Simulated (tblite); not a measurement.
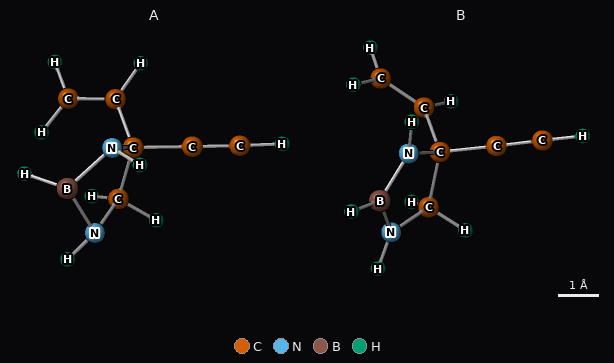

Two geometries of C6H9BN2, drawn at one scale. One is the start of a relaxation, the other its converged end. The picture is a ball-and-stick view, seen at a tilt.

Computed with tblite 0.8.0, GFN2-xTB geometry optimisation, gas phase. 

Which geometry has the lower energy?

Answer. Structure B is the relaxed one. Over 174 geometry steps the energy falls by 2.650 eV. The atom that moves furthest after the best rigid fit is an H atom (1.68 Å). Largest moves by element: H 1.68 Å, C 0.61 Å, N 0.43 Å, B 0.34 Å. Some distances before and after: B–N 1.545 → 1.401 Å, B–N 1.524 → 1.402 Å, C–C 1.497 → 1.561 Å, C–C 1.470 → 1.516 Å. Among the angles between lasting bonds that change: B–N–H 106.0° → 130.6°, B–N–H 110.8° → 130.4°, C–N–B 97.7° → 112.5°. Groups turn about C–C by about 70°. Cost: 1 s on 1 thread of Arm Neoverse V2, with other jobs on the host.
